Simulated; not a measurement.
**W2O: one candidate structure**

Where does W2O go from the start given, anti-rutile type (P4_2/mnm, No. 136)?

Computed with an electronic-structure code (DFT PBE, scalar-relativistic, plane waves, PAW, unless a step's input says otherwise).

4 further runs of the same task are left out: 4 set aside as unsound or not needed.

## 1. The structure to begin with

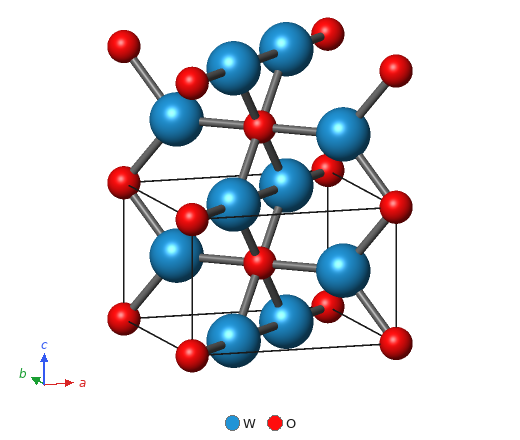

Start, viewed slightly off an axis; tungsten blue, oxygen red. 1×1×2 cells are drawn. Atoms on the faces are drawn again on the opposite ones.

Structure file:

```
W O
1.0
     5.07394    0.00000    0.00000
     0.00000    5.07394    0.00000
     0.00000    0.00000    3.26813
W O
4 2
Cartesian
  1.5526 1.5526 0.0000
  0.9843 4.0896 1.6341
  3.5213 3.5213 0.0000
  4.0896 0.9843 1.6341
  0.0000 0.0000 0.0000
  2.5370 2.5370 1.6341
```

This is candidate A: anti-rutile type (P4_2/mnm, No. 136).

## 2. Quick check of gap, pressure and forces (candidate A)

input.yaml reads:

```yaml
crystal:
  lattice:
    - [5.0739427793, 0.0, 0.0]
    - [0.0, 5.0739427793, 0.0]
    - [0.0, 0.0, 3.2681316247]
  atoms:
    - { symbol: W, position: [0.306, 0.306, 0.0] }
    - { symbol: W, position: [0.194, 0.806, 0.5] }
    - { symbol: W, position: [0.694, 0.694, 0.0] }
    - { symbol: W, position: [0.806, 0.194, 0.5] }
    - { symbol: O, position: [0.0, 0.0, 0.0] }
    - { symbol: O, position: [0.5, 0.5, 0.5] }
basis:
  ecutwfc: 420
kpoints:
  mp_grid: { grid: [4, 4, 6] }
hamiltonian:
  xc: pbe
scf:
  occupations: { method: gaussian, width: 0.1 }
  lower_state_search: "off"
output:
  forces: true
  stress: true
  eigenvalues: true
```

Launch:

```
$ dft run input.yaml --threads 1 --pin off --max-ram 2560MiB --backend cpu --events-out ev --progress --plain --runs-dir out
```

The program printed, cut to the lines that bear on the results:

```text
Warning: RAYON_NUM_THREADS=1 ignored (pool sized by the plan → 1); use --threads N
[...]
Pseudopotentials: kind: paw
Pseudopotential: W, paw, valence charge 14, recommended cutoff 420 eV (normal), W.paw
Pseudopotential: O, paw, valence charge 6, recommended cutoff 420 eV (normal), O.paw
Functional definition: PBE
[...]
Crystal: 6 atoms, lattice volume = 84.138 Å³
Basis set: ecut = 420 eV, 1647 PW (Γ), exchange–correlation on 72×72×48 points (8 copies of the dense FFT grid, shifted against one another)
Bands: 41, of which v1, the nominal top of the filled ones, is band 34 counted from 1 (33 counted from 0)
Symmetry: 16 space group operations
Space group: P42/mnm (ITA 136), of the structure as read, at distance tolerance 4.4e-5 Å
[...]
SCF converged after 6 iterations
Free energy (F): -42667.195187 eV
[...]
E sigma→0 (E₀):  -42667.188234 eV
Entropy (-TS):   -0.013907 eV (-2.318 meV/atom)
Fermi energy:    19.236071 eV
[...]
--- Forces (eV/Å), atoms counted from 1 ---
  atom   1  W     -0.16992983    -0.16992983     0.00000000
  atom   2  W      0.16992983    -0.16992983     0.00000000
  atom   3  W      0.16992983     0.16992983     0.00000000
  atom   4  W     -0.16992983     0.16992983     0.00000000
  atom   5  O      0.00000000    -0.00000000     0.00000000
  atom   6  O      0.00000000     0.00000000     0.00000000
[...]
--- Stress (GPa, compression-positive) ---
      -16.717809       0.000000       0.000000
        0.000000     -16.717809       0.000000
        0.000000       0.000000     -10.686301
  P = ⅓ Tr σ = -14.7073 GPa (-147.073 kbar)
--- Band table (eV; the first three rows and the last of 24) ---
[...]
```

Wall time 7 s (1 thread of Intel Xeon Platinum 8259CL at 2.50GHz (Skylake/Cascade Lake), shared host); peak memory 0.39 GiB.

Read-out: pressure -14.7 GPa, largest force 0.24 eV/Å, gap on this mesh none (metal). With stress or forces this large, a rough relaxation on a coarse mesh goes ahead of the careful one.

## 3. Coarse relaxation (candidate A)

Changes to input.yaml since step 2:

```diff
@@ -25 +25,6 @@
   eigenvalues: true
+relax:
+  adjacent_minimum: "off"
+  f_tol: 0.04
+  max_steps: 70
+  cell: { stress_tol: 0.4 }
```

Launch:

```
$ dft run input.yaml --threads 1 --pin off --max-ram 2560MiB --backend cpu --events-out ev --progress --plain --runs-dir out
```

The program printed:

```text
Warning: RAYON_NUM_THREADS=1 ignored (pool sized by the plan → 1); use --threads N
Engine: dft, x86_64-unknown-linux-gnu
Pseudopotentials: kind: paw
Pseudopotential: W, paw, valence charge 14, recommended cutoff 420 eV (normal), W.paw
Pseudopotential: O, paw, valence charge 6, recommended cutoff 420 eV (normal), O.paw
Functional definition: PBE
  parameter kappa = 0.804
  parameter beta = 0.06672455060314922
  exchange = pbe_x(kappa = kappa, mu = beta*pi^2/3)
  correlation = pbe_c(beta = beta)
Crystal: 6 atoms, lattice volume = 84.138 Å³
Basis set: ecut = 420 eV, 1647 PW (Γ), exchange–correlation on 72×72×48 points (8 copies of the dense FFT grid, shifted against one another)
Bands: 41, of which v1, the nominal top of the filled ones, is band 34 counted from 1 (33 counted from 0)
Symmetry: 16 space group operations
Space group: P42/mnm (ITA 136), of the structure as read, at distance tolerance 4.4e-5 Å
k-points: 24 of 96
Non-local potential: W, projectors of the file, l = 0: 3, l = 1: 2, l = 2: 2, l = 3: 1
Non-local potential: O, projectors of the file, l = 0: 2, l = 1: 2, l = 2: 1
PAW form: soft (Blöchl's): semilocal exchange-correlation on the pseudo side does not see the compensation charge
PAW one-centre angular grid: W, 590 points (default); XC on 64 Gauss nodes
PAW one-centre angular grid: O, 110 points (default); XC on 64 Gauss nodes
Initial density: superposition of atomic densities (neutral atoms: chi_scale 0, normalization atom), corrected by the library's trained network
Initial wavefunctions: pseudopotential atomic-orbital guess
Functional: x = pbe(κ = 0.804, μ = 0.2195149727645171), c = pbe(β = 0.06672455060314922)
SCF iter   1: F=—  HF=-42667.198610 eV  |F-HF|=—  |Δ(HF+E_count)|=         —  Δρ=1.10e-2  dr2=5.16e-2  ethr=1.77e-3  ⟨swp⟩=4.2  Hψ=3729  notcnv=0
preconditioner: auto → Kerker (q_TF=auto, 2.633 Å⁻¹)  [metal: Δε(μ)=0.052 eV  Ē_g=8.048 eV  σ=0.100 eV  W_gap=0.29  n_scr=30 (ndim 8)  ℏωp=24.3 eV  f_vac=0.000  D(μ)=2.76/eV (n_scr^D=18)]
SCF iter   2: F=—  HF=-42667.194408 eV  |F-HF|=—  |Δ(HF+E_count)|=   4.20e-3  Δρ=5.76e-3  dr2=1.14e-2  ethr=7.59e-5  ⟨swp⟩=1.7  Hψ=1204  notcnv=0
SCF iter   3: F=—  HF=-42667.195187 eV  |F-HF|=—  |Δ(HF+E_count)|=   7.79e-4  Δρ=1.43e-3  dr2=9.35e-4  ethr=1.68e-5  ⟨swp⟩=1.8  Hψ=1245  notcnv=0
SCF iter   4: F=—  HF=-42667.195316 eV  |F-HF|=—  |Δ(HF+E_count)|=   1.30e-4  Δρ=2.58e-4  dr2=5.10e-5  ethr=1.38e-6  ⟨swp⟩=2.3  Hψ=1276  notcnv=0
SCF iter   5: F=—  HF=-42667.195187 eV  |F-HF|=—  |Δ(HF+E_count)|=   1.29e-4  Δρ=4.79e-5  dr2=2.51e-6  ethr=7.51e-8  ⟨swp⟩=2.0  Hψ=1166  notcnv=0
SCF iter   6: F=-42667.195187 eV  HF=-42667.195187 eV  |F-HF|=3.53e-8  |Δ(HF+E_count)|=   3.35e-7  Δρ=9.32e-6  dr2=8.01e-8  ethr=1.47e-10  ⟨swp⟩=8.0  Hψ=4593  notcnv=0
SCF 1 converged in 6 iterations: F = -42667.195187 eV  dr2 = 8.01e-8
relax step   1: F+E_penalty+E_count = -42667.19518688 eV  Δ(F+E_penalty+E_count) = +0.000e0 eV  max|allowed force component| = 1.699e-1 eV/Å  Δτ_max = 0.0000 Å  P = -14.707 GPa  Ω = 84.138 Å³  (6 SCF iters, dr2 threshold 1.00e-7 eV, accepted)
Crystal: 6 atoms, lattice volume = 75.270 Å³
Basis set: ecut = 420 eV, 1479 PW (Γ), exchange–correlation on 72×72×48 points (8 copies of the dense FFT grid, shifted against one another)
Initial density: handed on by an earlier stage of this run
Initial wavefunctions: those handed on with the density
iter 1 solved again at ethr=5.07e-5 eV; its pass at ethr=3.10e-3 eV (dr2=3.45e-2 eV) is discarded
SCF iter   1: F=—  HF=-42667.361873 eV  |F-HF|=—  |Δ(HF+E_count)|=         —  Δρ=8.20e-3  dr2=3.46e-2  ethr=5.07e-5  ⟨swp⟩=1.2  Hψ=5503  notcnv=0
preconditioner: auto → Kerker (q_TF=auto, 2.682 Å⁻¹)  [metal: Δε(μ)=0.057 eV  Ē_g=8.859 eV  σ=0.100 eV  W_gap=0.31  n_scr=30 (ndim 8)  ℏωp=25.7 eV  f_vac=0.000  D(μ)=3.51/eV (n_scr^D=30)]
SCF iter   2: F=—  HF=-42667.356536 eV  |F-HF|=—  |Δ(HF+E_count)|=   5.34e-3  Δρ=4.53e-3  dr2=1.32e-2  ethr=5.07e-5  ⟨swp⟩=1.1  Hψ=988  notcnv=0
SCF iter   3: F=—  HF=-42667.353447 eV  |F-HF|=—  |Δ(HF+E_count)|=   3.09e-3  Δρ=1.12e-3  dr2=7.85e-4  ethr=1.94e-5  ⟨swp⟩=2.4  Hψ=1361  notcnv=0
SCF iter   4: F=—  HF=-42667.353264 eV  |F-HF|=—  |Δ(HF+E_count)|=   1.83e-4  Δρ=2.67e-4  dr2=5.41e-5  ethr=1.15e-6  ⟨swp⟩=2.1  Hψ=1393  notcnv=0
SCF iter   5: F=—  HF=-42667.353228 eV  |F-HF|=—  |Δ(HF+E_count)|=   3.60e-5  Δρ=4.10e-5  dr2=1.27e-6  ethr=7.95e-8  ⟨swp⟩=2.0  Hψ=1319  notcnv=0
SCF iter   6: F=-42667.353228 eV  HF=-42667.353228 eV  |F-HF|=1.20e-8  |Δ(HF+E_count)|=   6.65e-8  Δρ=7.40e-6  dr2=3.88e-8  ethr=8.82e-10  ⟨swp⟩=6.8  Hψ=3981  notcnv=0
SCF 2 converged in 6 iterations: F = -42667.353228 eV  dr2 = 3.88e-8
relax step   2: F+E_penalty+E_count = -42667.35322753 eV  Δ(F+E_penalty+E_count) = -1.580e-1 eV  max|allowed force component| = 1.976e-1 eV/Å  Δτ_max = 0.0149 Å  P = +14.898 GPa  Ω = 75.270 Å³  energy of the carried Pulay correction = +1.941e-2 eV  (6 SCF iters, dr2 threshold 6.00e-7 eV, accepted)
Crystal: 6 atoms, lattice volume = 79.306 Å³
Basis set: ecut = 420 eV, 1567 PW (Γ), exchange–correlation on 72×72×48 points (8 copies of the dense FFT grid, shifted against one another)
iter 1 solved again at ethr=1.30e-5 eV; its pass at ethr=3.10e-3 eV (dr2=8.83e-3 eV) is discarded
SCF iter   1: F=—  HF=-42667.505330 eV  |F-HF|=—  |Δ(HF+E_count)|=         —  Δρ=4.08e-3  dr2=8.83e-3  ethr=1.30e-5  ⟨swp⟩=1.1  Hψ=5429  notcnv=0
preconditioner: auto → Kerker (q_TF=auto, 2.659 Å⁻¹)  [metal: Δε(μ)=0.060 eV  Ē_g=8.485 eV  σ=0.100 eV  W_gap=0.33  n_scr=30 (ndim 8)  ℏωp=25.0 eV  f_vac=0.000  D(μ)=3.27/eV (n_scr^D=30)]
SCF iter   2: F=—  HF=-42667.504044 eV  |F-HF|=—  |Δ(HF+E_count)|=   1.29e-3  Δρ=2.14e-3  dr2=3.01e-3  ethr=1.30e-5  ⟨swp⟩=1.4  Hψ=1015  notcnv=0
SCF iter   3: F=—  HF=-42667.503446 eV  |F-HF|=—  |Δ(HF+E_count)|=   5.98e-4  Δρ=6.00e-4  dr2=2.30e-4  ethr=4.43e-6  ⟨swp⟩=2.3  Hψ=1350  notcnv=0
SCF iter   4: F=—  HF=-42667.503332 eV  |F-HF|=—  |Δ(HF+E_count)|=   1.14e-4  Δρ=1.27e-4  dr2=1.47e-5  ethr=3.38e-7  ⟨swp⟩=2.0  Hψ=1361  notcnv=0
iter 5 did not close the SCF: its close was put off for the readings that it lacked (scf_convergence_deferred on its scf_iter line)
SCF iter   5: F=-42667.503330 eV  HF=-42667.503330 eV  |F-HF|=1.78e-7  |Δ(HF+E_count)|=   2.17e-6  Δρ=2.12e-5  dr2=4.16e-7  ethr=2.16e-8  ⟨swp⟩=2.0  Hψ=1312  notcnv=0
SCF iter   6: F=-42667.503330 eV  HF=-42667.503330 eV  |F-HF|=3.83e-9  |Δ(HF+E_count)|=   3.87e-8  Δρ=3.79e-6  dr2=1.14e-8  ethr=6.12e-10  ⟨swp⟩=3.4  Hψ=3595  notcnv=0
SCF 3 converged in 6 iterations: F = -42667.503330 eV  dr2 = 1.14e-8
relax step   3: F+E_penalty+E_count = -42667.50332971 eV  Δ(F+E_penalty+E_count) = -1.501e-1 eV  max|allowed force component| = 1.415e-1 eV/Å  Δτ_max = 0.0017 Å  P = -1.116 GPa  Ω = 79.306 Å³  energy of the carried Pulay correction = +1.031e-2 eV  (6 SCF iters, dr2 threshold 6.00e-7 eV, accepted)
[... 11 lines left out ...]
relax step   4: F+E_penalty+E_count = -42667.51215027 eV  Δ(F+E_penalty+E_count) = -8.821e-3 eV  max|allowed force component| = 8.040e-2 eV/Å  Δτ_max = 0.0083 Å  P = -0.291 GPa  Ω = 78.993 Å³  energy of the carried Pulay correction = +1.100e-2 eV  (6 SCF iters, dr2 threshold 6.00e-7 eV, accepted)
[... 11 lines left out ...]
relax step   5: F+E_penalty+E_count = -42667.51688913 eV  Δ(F+E_penalty+E_count) = -4.739e-3 eV  max|allowed force component| = 3.408e-2 eV/Å  Δτ_max = 0.0131 Å  P = -0.152 GPa  Ω = 78.837 Å³  energy of the carried Pulay correction = +1.135e-2 eV  (6 SCF iters, dr2 threshold 4.71e-7 eV, accepted)
[... 12 lines left out ...]
relax step   6: F+E_penalty+E_count = -42667.51731465 eV  Δ(F+E_penalty+E_count) = -4.255e-4 eV  max|allowed force component| = 4.671e-2 eV/Å  Δτ_max = 0.0217 Å  P = +0.349 GPa  Ω = 78.534 Å³  energy of the carried Pulay correction = +1.202e-2 eV  (6 SCF iters, dr2 threshold 6.00e-7 eV, rejected (line search))
[... 11 lines left out ...]
relax step   7: F+E_penalty+E_count = -42667.51875209 eV  Δ(F+E_penalty+E_count) = -1.863e-3 eV  max|allowed force component| = 1.773e-3 eV/Å  Δτ_max = 0.0095 Å  P = -0.018 GPa  Ω = 78.718 Å³  energy of the carried Pulay correction = +1.161e-2 eV  (7 SCF iters, accepted)
Initial wavefunctions: pseudopotential atomic-orbital guess (no wavefunctions were taken with the density)
iter 1 solved again at ethr=7.70e-8 eV; its pass at ethr=3.10e-3 eV (dr2=5.24e-5 eV) is discarded
SCF iter   1: F=—  HF=-42667.510771 eV  |F-HF|=—  |Δ(HF+E_count)|=         —  Δρ=3.53e-4  dr2=1.41e-5  ethr=7.70e-8  ⟨swp⟩=3.3  Hψ=6224  notcnv=0
preconditioner: auto → Resta (q_TF=auto, 2.663 Å⁻¹)  ε∞=9.7  [insulator: Δε(μ)=0.184 eV  Ē_g=8.506 eV  σ=0.100 eV  W_gap=0.53  n_scr=30 (ndim 8)  ℏωp=25.1 eV  f_vac=0.000  D(μ)=3.83/eV (n_scr^D=38)  ε∞_Penn≈9.7]
SCF iter   2: F=—  HF=-42667.510714 eV  |F-HF|=—  |Δ(HF+E_count)|=   5.71e-5  Δρ=1.75e-4  dr2=3.19e-6  ethr=2.08e-8  ⟨swp⟩=2.0  Hψ=1293  notcnv=0
SCF iter   3: F=—  HF=-42667.510720 eV  |F-HF|=—  |Δ(HF+E_count)|=   5.61e-6  Δρ=3.59e-5  dr2=1.43e-7  ethr=4.69e-9  ⟨swp⟩=2.0  Hψ=1176  notcnv=0
iter 4 did not close the SCF: its close was put off for the readings that it lacked (scf_convergence_deferred on its scf_iter line)
SCF iter   4: F=-42667.510720 eV  HF=-42667.510720 eV  |F-HF|=2.76e-10  |Δ(HF+E_count)|=   1.72e-7  Δρ=2.06e-6  dr2=1.66e-9  ethr=2.11e-10  ⟨swp⟩=2.2  Hψ=1401  notcnv=0
iter 5 did not close the SCF: its close was put off for the readings that it lacked (scf_convergence_deferred on its scf_iter line)
SCF iter   5: F=-42667.510720 eV  HF=-42667.510720 eV  |F-HF|=0.00e0  |Δ(HF+E_count)|=  3.64e-11  Δρ=1.63e-7  dr2=1.65e-11  ethr=2.44e-12  ⟨swp⟩=2.0  Hψ=1278  notcnv=0
SCF iter   6: F=-42667.510720 eV  HF=-42667.510720 eV  |F-HF|=7.28e-12  |Δ(HF+E_count)|=  7.28e-12  Δρ=4.16e-8  dr2=1.24e-12  ethr=1.00e-12  ⟨swp⟩=2.2  Hψ=2375  notcnv=0
SCF 8 converged in 6 iterations: F = -42667.510720 eV  dr2 = 1.24e-12
relax step   8: F+E_penalty+E_count = -42667.51072021 eV  Δ(F+E_penalty+E_count) = +8.032e-3 eV  max|allowed force component| = 1.886e-3 eV/Å  Δτ_max = 0.0000 Å  P = -0.195 GPa  Ω = 78.718 Å³  stress off target by 2.09e-1 GPa  SCF on the basis re-selected at this cell (its energy is not comparable with the rows above)  (6 SCF iters)
basis re-selected at this cell: Δ(F+E_penalty+E_count) = +8.032e-3 eV, ΔP = -0.177 GPa vs the last step (what re-selecting the basis moved, of the pressure what is left beyond the Pulay correction that the steps carried, after the strain that the cell walked since its last selection, with what the two solves' SCF thresholds leave and, on support functions, any second-order correction that the steps lacked; it is no measure of the basis error at this ecutwfc). This SCF's stress stands 2.09e-1 GPa from its target on what of the cell is left free (relax.cell.stress_tol is 4.00e-1 GPa) and its largest allowed force component is 1.89e-3 eV/Å (relax.f_tol is 4.00e-2 eV/Å): within both
SCF converged after 6 iterations
Free energy (F): -42667.510720 eV
Harris-Foulkes:  -42667.510720 eV  (|F-HF|=7.28e-12)
Internal energy: -42667.491567 eV  (E = F + TS)
E sigma→0 (E₀):  -42667.501144 eV
Entropy (-TS):   -0.019153 eV (-3.192 meV/atom)
Fermi energy:    20.816990 eV
--- Per-component energies (eV) ---
  E_band       = -380.771116
  E_kinetic    = 2157.080600
  E_local      = -3284.248343  (includes V_loc(G=0)·N_el)
  E_nonlocal   = 102.512330
  E_hartree    = 1178.992154
  E_xc         = -1212.328925
  E_vxc        = -1140.020859  (∫ρ·V_xc dr)
  E_paw        = -34568.004633  (= ΣΔE_a)
  E_vpaw       = -574.083910  (= ΣTr[D̂ρ^β])
  E_aug_tail   = 0.004788  (compensation charges beyond the density's cutoff)
  E_ewald      = -7041.499538
  E_smearing   = -0.019153  (= −TS)
  E_closure    = -0.000000  (closes the sum)
  Σ components = -42667.510720   (vs F -42667.510720, Δ=0.00e0)
--- Forces (eV/Å), atoms counted from 1 ---
  atom   1  W     -0.00188632    -0.00188632     0.00000000
  atom   2  W      0.00188632    -0.00188632     0.00000000
  atom   3  W      0.00188632     0.00188632     0.00000000
  atom   4  W     -0.00188632     0.00188632     0.00000000
  atom   5  O     -0.00000000    -0.00000000     0.00000000
  atom   6  O      0.00000000    -0.00000000     0.00000000
  max |Σ_I F_I| component: 4.99e-18 eV/Å
--- Stress (GPa, compression-positive) ---
       -0.188292       0.000000       0.000000
        0.000000      -0.188292       0.000000
        0.000000       0.000000      -0.208849
  P = ⅓ Tr σ = -0.1951 GPa (-1.951 kbar)
--- Band table (eV; the first three rows and the last of 24) ---
  k-point 0: bands = ["-54.1182", "-54.0513", "-54.0513", "-54.0387", "-19.1990", "-18.5606", "-18.4955", "-18.4955", "-18.4465", "-18.3405", "-18.3153", "-18.3153", "-18.2024", "-17.9339", "-17.9339", "-17.7988", "-2.6761", "-1.4830", "10.3930", "10.3930", "10.5340", "11.9449", "11.9449", "12.4312", "13.7577", "16.0414", "18.3804", "18.7274", "18.7274", "18.7798", "19.0038", "19.0038", "19.1522", "19.2130", "20.0033", "21.0234", "21.6556", "21.6556", "23.4860", "23.4860", "23.8180"]
  k-point 1: bands = ["-54.1112", "-54.0496", "-54.0496", "-54.0424", "-19.1488", "-18.5844", "-18.4926", "-18.4659", "-18.4659", "-18.3649", "-18.3649", "-18.3013", "-18.2812", "-17.9542", "-17.9542", "-17.8319", "-2.5472", "-1.5242", "10.3560", "10.7197", "10.7197", "11.9575", "11.9575", "12.1959", "14.3907", "16.3226", "17.4802", "17.4802", "17.9007", "18.6022", "19.2561", "19.7189", "20.2607", "20.2955", "20.2955", "21.3791", "21.3791", "21.5126", "23.0344", "23.4624", "23.8415"]
  k-point 2: bands = ["-54.0934", "-54.0536", "-54.0464", "-54.0464", "-19.0162", "-18.6379", "-18.6095", "-18.4643", "-18.4643", "-18.4363", "-18.3942", "-18.3942", "-18.1962", "-18.0057", "-18.0057", "-17.9248", "-2.2469", "-1.6686", "10.3578", "11.3016", "11.3016", "11.5952", "12.0159", "12.0159", "15.6421", "16.8158", "16.8158", "16.8557", "17.3428", "17.7205", "20.3138", "20.3352", "20.5257", "20.5257", "20.6384", "21.8496", "21.8496", "21.9991", "22.6847", "23.0258", "23.6281"]
  k-point 23: bands = ["-54.0704", "-54.0704", "-54.0462", "-54.0462", "-19.0317", "-19.0317", "-18.6405", "-18.6405", "-18.3482", "-18.3482", "-18.3471", "-18.3471", "-18.0004", "-18.0004", "-17.9648", "-17.9648", "-1.9614", "-1.9614", "10.9667", "10.9667", "11.3323", "11.3323", "11.9452", "11.9452", "16.3968", "16.3968", "17.4521", "17.4521", "17.4968", "17.4968", "19.1225", "19.1225", "20.6291", "20.6291", "21.2054", "21.2054", "22.3771", "22.3771", "23.5217", "23.5217", "24.2729"]
--- Relaxed structure (7 steps of the walk, 6 accepted, 1 SCFs on fresh bases) ---
  F+E_penalty+E_count = -42667.51072021 eV   max|allowed force component| = 1.886e-3 eV/Å   (the final SCF, on the basis selected at the relaxed cell)
  cell:  # Å, volume = 78.7176 Å³
    - [4.924082852364993, 1.909515019446191e-33, 0.0]
    - [1.909515019446191e-33, 4.924082852364993, 0.0]
    - [0.0, 0.0, 3.2465429460627186]
  atoms:
    - { symbol: W, position: [0.29985851209228886, 0.29985851209228886, 0.0] }
    - { symbol: W, position: [0.20014148790771114, 0.799858512092289, 0.5] }
    - { symbol: W, position: [0.700141487907711, 0.700141487907711, 0.0] }
    - { symbol: W, position: [0.799858512092289, 0.20014148790771114, 0.5] }
    - { symbol: O, position: [-7.834948360077384e-20, -5.69814426187478e-20, 0.0] }
    - { symbol: O, position: [0.5, 0.5, 0.5] }
```

Run time: 55 s. Hardware: 1 thread of Intel Xeon Platinum 8259CL at 2.50GHz (Skylake/Cascade Lake), shared host; peak memory 0.42 GiB.

Step by step:

```csv
step,E - E(step 1) (eV/cell),largest force component (eV/Å),pressure (GPa),volume (Å³)
1,0.0000,0.1699,-14.71,84.14
2,-0.1580,0.1976,14.90,75.27
3,-0.3081,0.1415,-1.12,79.31
4,-0.3170,0.0804,-0.29,78.99
5,-0.3217,0.0341,-0.15,78.84
6,-0.3221,0.0467,0.35,78.53
7,-0.3236,0.0018,-0.02,78.72
8,-0.3155,0.0019,-0.20,78.72
```

Step 1 is the start. Step 8 repeats the geometry before it on a plane-wave basis chosen anew for that cell, so its energy need not be comparable with the rows above. Step 6 was tried and not accepted.

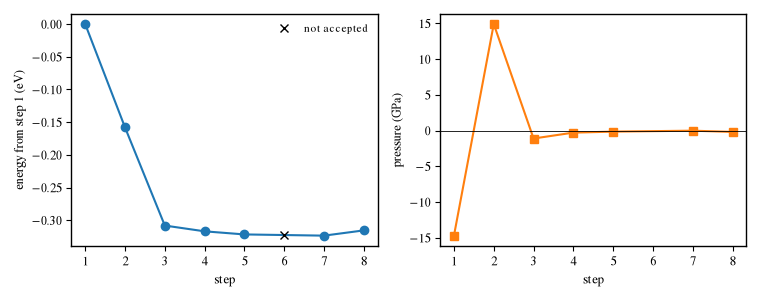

Energy and pressure along the relaxation.

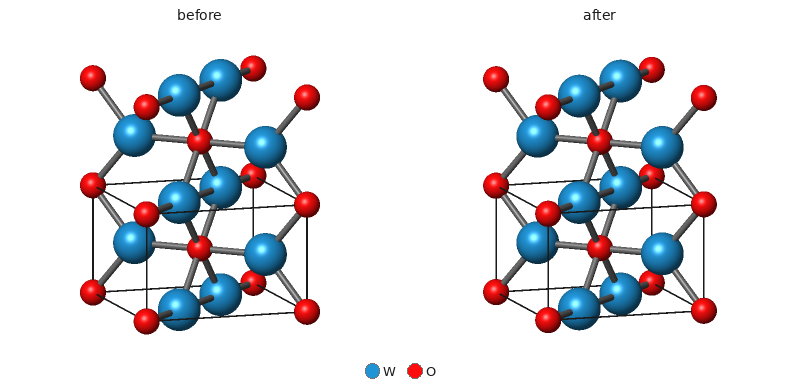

Before and after, at one scale.

|  | before | after | change |
| --- | --- | --- | --- |
| a (Å) | 5.074 | 4.924 | -3.0 % |
| b (Å) | 5.074 | 4.924 | -3.0 % |
| c (Å) | 3.268 | 3.247 | -0.7 % |
| volume (Å³/atom) | 14.02 | 13.12 | -6.4 % |
| shortest distance (Å) | 2.147 | 2.088 | -2.7 % |
| space group (0.01 Å) | P4_2/mnm | P4_2/mnm | same |

Forces and stress were held to the start's 16 operations: a distortion of lower symmetry was not tested.

(Part 1 of 3 ends here.)
